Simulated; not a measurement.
HF: several calculations on one system

Part 1: Relaxation

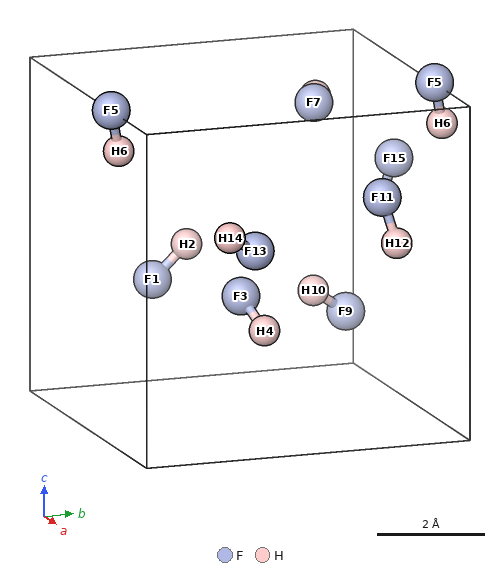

An amorphous cell of composition HF, before the relaxation. A ball-and-stick model of the cell of the calculation, seen slightly off an axis.

The cell holds 8 HF. The run prepares the start of a later molecular dynamics calculation, from a guessed geometry.

The calculation used DFT PBE, scalar-relativistic, plane waves, PAW.

Input file:
```yaml
accuracy: low
crystal:
  lattice:
    - [6.479224, 0.0, 0.0]
    - [0.0, 6.479224, 0.0]
    - [0.0, 0.0, 6.479224]
  atoms:
    - { symbol: F, position: [0.1773259, 0.3147528, 0.3492783] }
    - { symbol: H, position: [0.2041379, 0.4103605, 0.4537557] }
    - { symbol: F, position: [0.6505743, 0.4177397, 0.4001991] }
    - { symbol: H, position: [0.7672837, 0.4482839, 0.3213243] }
    - { symbol: F, position: [0.7509257, 0.9803625, 1.0164928] }
    - { symbol: H, position: [0.7127484, 1.0170952, 0.8824463] }
    - { symbol: F, position: [0.4147833, 0.7284099, 0.8996565] }
    - { symbol: H, position: [0.2812948, 0.780799, 0.8851145] }
    - { symbol: F, position: [0.2408394, 0.8896278, 0.2204321] }
    - { symbol: H, position: [0.2777039, 0.7759372, 0.3009971] }
    - { symbol: F, position: [0.8895103, 0.7685507, 0.7219184] }
    - { symbol: H, position: [0.9015074, 0.8089714, 0.584087] }
    - { symbol: F, position: [0.9557065, 0.3517857, 0.6116841] }
    - { symbol: H, position: [1.0301252, 0.2467425, 0.6765149] }
    - { symbol: F, position: [0.3608117, 0.9951806, 0.6989196] }
    - { symbol: H, position: [0.3183979, 0.9680951, 0.5638541] }
basis:
  ecutwfc: 420.0
kpoints:
  mp_grid: { grid: [1, 1, 1] }
hamiltonian:
  xc: pbe
scf:
  occupations: { method: fermi_dirac, width: 0.02 }
  lower_state_search: "off"
relax:
  f_tol: 0.3
  max_steps: 15
  adjacent_minimum: "off"
```

Run as
```bash
dft run input.yaml --threads 1 --pin off --max-ram 3072MiB --backend cpu --events-out ev --progress --plain --runs-dir out
```

**Predict the outcome.**

The atom that moves furthest is F3 (1.32 Å along [1 2 0]). By element the largest moves are F 1.32 Å, H 0.98 Å. The cell stays as it was. Near-neighbour distances that change, for instance: F15–H16 0.934 → 0.992 Å, F11–H12 0.934 → 0.976 Å, F1–H2 0.934 → 0.973 Å, F13–H14 0.934 → 0.958 Å. After 12 geometry steps the energy has fallen by 3.349 eV per cell of the calculation. The largest force component goes from 1.5 to 0.21 eV/Å. The run took 12 s on 1 thread of Intel(R) Xeon(R) Platinum 8488C (Sapphire Rapids), on a shared host, peak memory 0.4 GiB.

Final geometry:

```xyz
16
Lattice="6.4792 0.0000 0.0000 0.0000 6.4792 0.0000 0.0000 0.0000 6.4792" Properties=species:S:1:pos:R:3 pbc="T T T"
F     0.2886    2.6409    2.0176
H     0.4653    2.2861    2.9062
F     4.7495    3.9100    2.5490
H     5.5228    3.3930    2.2285
F     4.7187    0.0859    0.0153
H     4.9482    6.0611    5.7176
F     2.3188    4.6989    6.4056
H     2.2300    5.2917    5.6526
F     1.4697    5.4825    2.1093
H     1.9165    5.2511    1.2596
F     5.6194    5.2580    4.4273
H     5.2222    4.7338    3.7057
F     0.4990    1.8611    4.3909
H     0.9987    1.0505    4.4949
F     2.0505    6.2674    4.3305
H     1.9067    5.8899    3.4242
```

After the run, drawn alike:

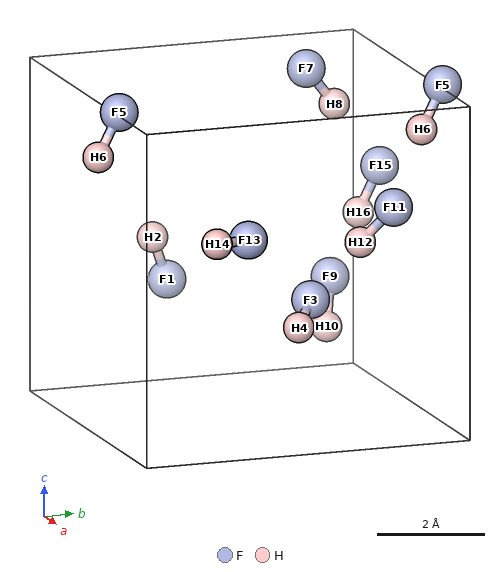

Limits of the set-up: the program's low-accuracy preset was used; the periodic images lie only 6.5 Å apart, so the values are limited by the cell's size.

Part 2: Dynamics

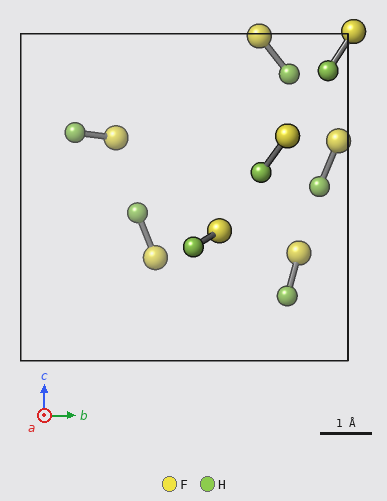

Starting frame of a dynamics run of a periodic cell with 8 HF at 0.977 g/cm³. A ball-and-stick model of the simulation cell, seen along the a axis.

Computed with an electronic-structure code, DFT PBE, scalar-relativistic, plane waves, PAW.

Input file:
```yaml
accuracy: low
crystal:
  lattice:
    - [6.479224, 0.0, 0.0]
    - [0.0, 6.479224, 0.0]
    - [0.0, 0.0, 6.479224]
  atoms:
    - { symbol: F, position: [0.04454756, 0.40758981, 0.31140152] }
    - { symbol: H, position: [0.0718144, 0.35282832, 0.44853896] }
    - { symbol: F, position: [0.73302876, 0.60346668, 0.39341115] }
    - { symbol: H, position: [0.85239315, 0.5236796, 0.34394958] }
    - { symbol: F, position: [0.72828853, 1.01326209, 1.00236091] }
    - { symbol: H, position: [0.76370956, 0.93546768, 0.88245719] }
    - { symbol: F, position: [0.35788881, 0.72522145, 0.9886395] }
    - { symbol: H, position: [0.34417182, 0.81671578, 0.87242449] }
    - { symbol: F, position: [0.22683273, 0.84616484, 0.32554763] }
    - { symbol: H, position: [0.29579644, 0.8104583, 0.19440196] }
    - { symbol: F, position: [0.86729093, 0.81151427, 0.68331228] }
    - { symbol: H, position: [0.8059984, 0.73060512, 0.57193725] }
    - { symbol: F, position: [1.07701415, 0.28724087, 0.67769496] }
    - { symbol: H, position: [1.15413719, 0.16213459, 0.69373431] }
    - { symbol: F, position: [0.31647731, 0.96730077, 0.66836844] }
    - { symbol: H, position: [0.29428657, 0.90904434, 0.52849466] }
basis:
  ecutwfc: 420.0
kpoints:
  mp_grid: { grid: [1, 1, 1] }
hamiltonian:
  xc: pbe
scf:
  occupations: { method: fermi_dirac, width: 0.02 }
  lower_state_search: "off"
md:
  timestep: 0.5
  n_steps: 300
  ensemble: nvt_langevin
  temperature: 700.0
  initial_velocities: maxwell_boltzmann
  seed: 214073
  friction: 0.02
```

Launched with:
```bash
dft run input.yaml --threads 1 --pin off --max-ram 3072MiB --backend cpu --events-out ev --progress --plain --runs-dir out
```

**What does the trajectory do?**

Over the second half the temperature averages 696 K (spread ±88 K). The potential energy still changes at the end, so equilibrium isn't shown. The potential energy in the second half lies on average 81.4 meV per atom above the first frame. In the second half of the run the atoms are, in the root-mean-square, this far from where they began (common drift taken out): H 0.74 Å, F 0.72 Å. The heavy atoms stay within a fraction of a molecule's size of their starting places; so short a run doesn't tell a liquid from a solid.

Along the run (each row but the first and the last is the mean over the interval that it begins):

```json
{"time (fs)": "0.0", "potential energy (meV/atom)": "0.0", "T (K)": "656"}
{"time (fs)": "18.5", "potential energy (meV/atom)": "44.0", "T (K)": "625"}
{"time (fs)": "37.0", "potential energy (meV/atom)": "60.2", "T (K)": "735"}
{"time (fs)": "55.5", "potential energy (meV/atom)": "77.2", "T (K)": "652"}
{"time (fs)": "74.0", "potential energy (meV/atom)": "72.0", "T (K)": "649"}
{"time (fs)": "92.5", "potential energy (meV/atom)": "68.1", "T (K)": "685"}
{"time (fs)": "111.0", "potential energy (meV/atom)": "81.5", "T (K)": "710"}
{"time (fs)": "129.5", "potential energy (meV/atom)": "101.4", "T (K)": "725"}
{"time (fs)": "148.0", "potential energy (meV/atom)": "110.5", "T (K)": "712"}
```

The paths of the atoms:

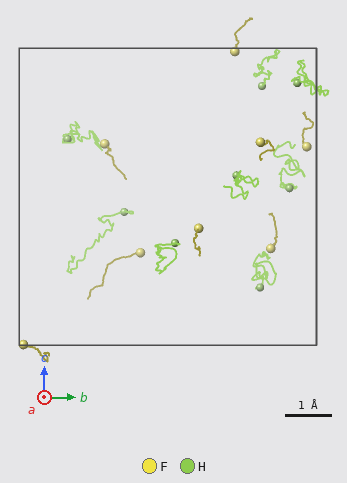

Limits of the set-up: the program's low-accuracy preset was used; the periodic images lie only 6.5 Å apart, so the values are limited by the cell's size.

Cost: 4 min on 1 thread of Intel(R) Xeon(R) Platinum 8488C (Sapphire Rapids), with other jobs on the host, peak memory 0.4 GiB.

Part 3: Dynamics

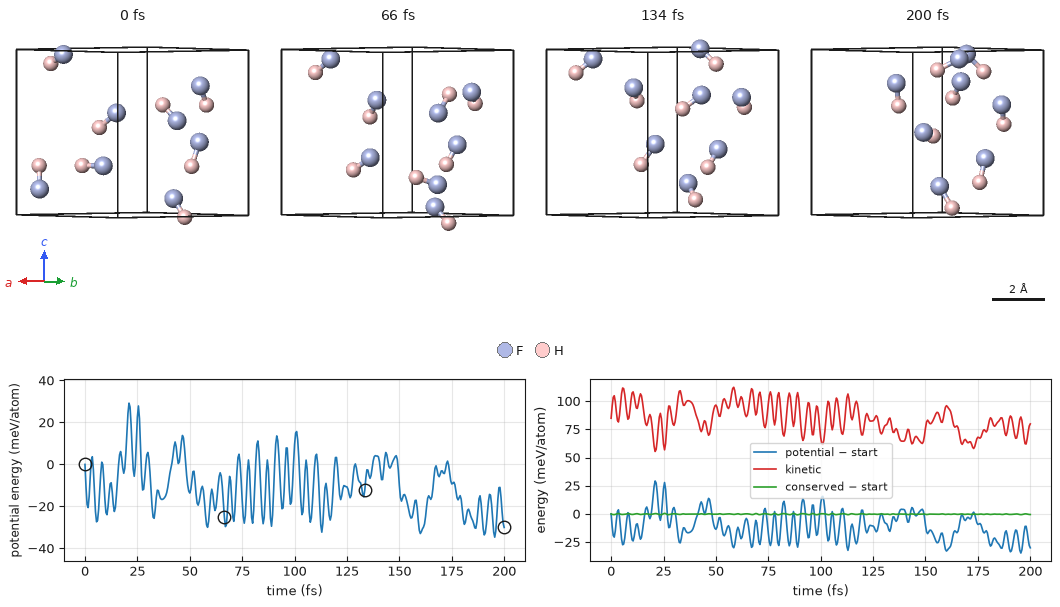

First-principles dynamics of a periodic cell with 8 HF at 0.977 g/cm³, 200 fs long. It starts from the last geometry of an earlier run, with fresh velocities. Frames and the history of the run. The picture is a ball-and-stick view of the simulation cell, seen from a free direction. Atoms that leave the cell re-enter on the other side.

Theory: DFT PBE, scalar-relativistic, plane waves, PAW. Run with plane-wave cutoff 420 eV; k-point mesh 1 × 1 × 1; Fermi-Dirac smearing 0.02 eV; low-accuracy preset; Nosé-Hoover thermostat (NVT); set temperature 700 K; time step 0.5 fs; thermostat time 100.0 fs.

Q: What do the frames and curves show?

A: In the second half of the run the atoms are, in the root-mean-square, this far from where they began (common drift taken out): H 1.18 Å, F 1.03 Å. The molecules turn and drift from their places. Over the second half the temperature averages 642 K (spread ±87 K). The potential energy in the second half lies on average 12.7 meV per atom below the first frame. The conserved quantity stays between −0.77 and 0.5 meV per atom of its start. A straight-line fit has a slope that amounts to −0.13 meV per atom over 200 fs (0.2 % of the mean kinetic energy), and the ripple about it is 1.8 % of the kinetic energy's fluctuation. With a drift under 2 % and a ripple under 7 %, the integration is accurate.

Limits of the set-up: the program's low-accuracy preset was used; the periodic images lie only 6.5 Å apart, so the values are limited by the cell's size.

The run took 4.7 min on 1 thread of Intel(R) Xeon(R) Platinum 8488C (Sapphire Rapids), on a shared host, peak memory 0.39 GiB.
